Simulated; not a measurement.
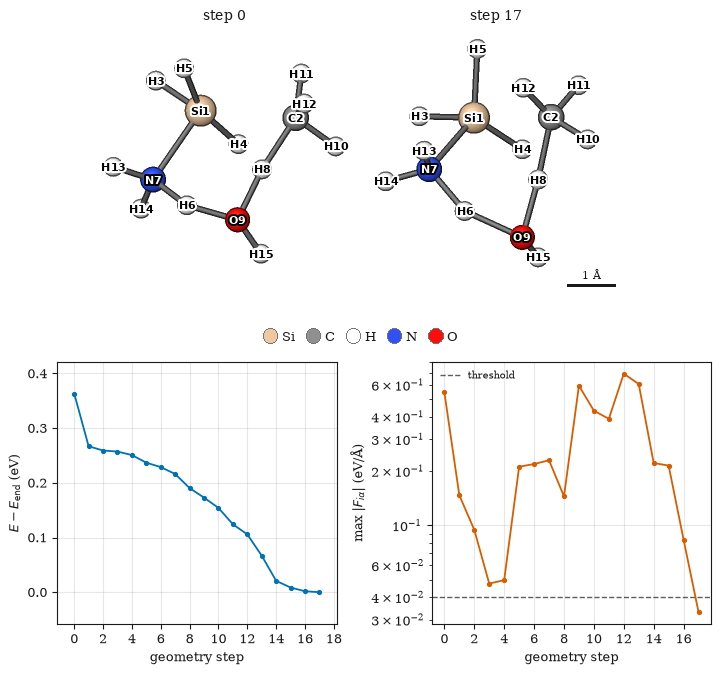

First and last geometry of a constrained relaxation of CH11NOSi, with the history of the run. The picture is a ball-and-stick view, seen at a tilt.

The reaction that was planned forms Si1–N7, H6–O9, C2–H8 and breaks Si1–C2, H6–N7, H8–O9 (atoms numbered from 1 in input order).

The calculation used RKS PBE0-D4/def2-SVP.

The input:
```yaml
crystal:
  periodic: [false, false, false]
  atoms:
    - {symbol: Si, position_ang: [-0.493200, 0.320100, -1.099700]}
    - {symbol: C, position_ang: [0.218300, -1.666100, -0.134200]}
    - {symbol: H, position_ang: [-1.136600, 1.135800, -2.187000]}
    - {symbol: H, position_ang: [-1.779800, -0.095600, -0.481400]}
    - {symbol: H, position_ang: [0.835400, 0.243300, -1.750700]}
    - {symbol: H, position_ang: [0.385600, 1.053600, 0.994600]}
    - {symbol: N, position_ang: [-0.083300, 1.650300, 0.115000]}
    - {symbol: H, position_ang: [0.545100, -0.714300, 0.793300]}
    - {symbol: O, position_ang: [0.860100, 0.046100, 1.755300]}
    - {symbol: H, position_ang: [-0.389700, -2.239200, 0.571000]}
    - {symbol: H, position_ang: [-0.147400, -1.998300, -1.107900]}
    - {symbol: H, position_ang: [1.240400, -2.052600, -0.111800]}
    - {symbol: H, position_ang: [0.599600, 2.302800, -0.241500]}
    - {symbol: H, position_ang: [-0.891500, 2.167100, 0.430300]}
    - {symbol: H, position_ang: [0.237000, -0.153000, 2.454600]}
basis:
  gaussian: {orbitals: def2-SVP}
hamiltonian: {xc: pbe0, dispersion: d4}
relax: {f_tol: 0.04, max_steps: 150, escape_saddle: false, constraints: [{distance: [0, 6]}, {distance: [5, 8]}, {distance: [1, 7]}, {distance: [0, 1]}, {distance: [5, 6]}, {distance: [7, 8]}]}
```

Launched with:
```bash
dft run in.yaml --threads 8 --pin off --events-out ev --progress --plain --max-ram 19148MiB
```

**Did the run converge, and what did it change?**

It converged. The energy falls by 0.363 eV in 17 geometry steps. The largest force component left free by the constraints goes from 0.55 to 0.033 eV/Å. The largest move after the best rigid fit is that of H10, 1.37 Å. By element the largest moves are H 1.37 Å, O 0.93 Å, N 0.50 Å, C 0.45 Å, Si 0.24 Å. Some distances before and after: Si1–H3 1.504 → 1.532 Å, C2–H10 1.093 → 1.110 Å, N7–H13 1.010 → 1.021 Å, C2–H11 1.092 → 1.100 Å. Among the angles between lasting bonds that change: H4–Si1–H5 160.8° → 121.8°, H8–C2–H12 90.5° → 123.2°, H8–C2–H11 153.6° → 126.0°. Among other motions, groups turn about Si1–N7 by about 55°.

```csv
step,"E − E(0), eV","largest force component, eV/Å"
0,0.0000,0.5459
1,-0.0964,0.1470
2,-0.1042,0.0946
3,-0.1061,0.0476
4,-0.1125,0.0498
5,-0.1265,0.2114
6,-0.1345,0.2188
7,-0.1472,0.2295
8,-0.1729,0.1448
9,-0.1904,0.5943
10,-0.2092,0.4320
11,-0.2391,0.3893
12,-0.2576,0.6926
13,-0.2966,0.6067
14,-0.3426,0.2218
15,-0.3548,0.2144
16,-0.3616,0.0833
17,-0.3633,0.0331
```

Run time: the PBE0-D4/def2-SVP run behind this (15 atoms in its input) took 18 s of wall time on 8 threads of Arm Neoverse V2. The host was shared, and the program was a development build.
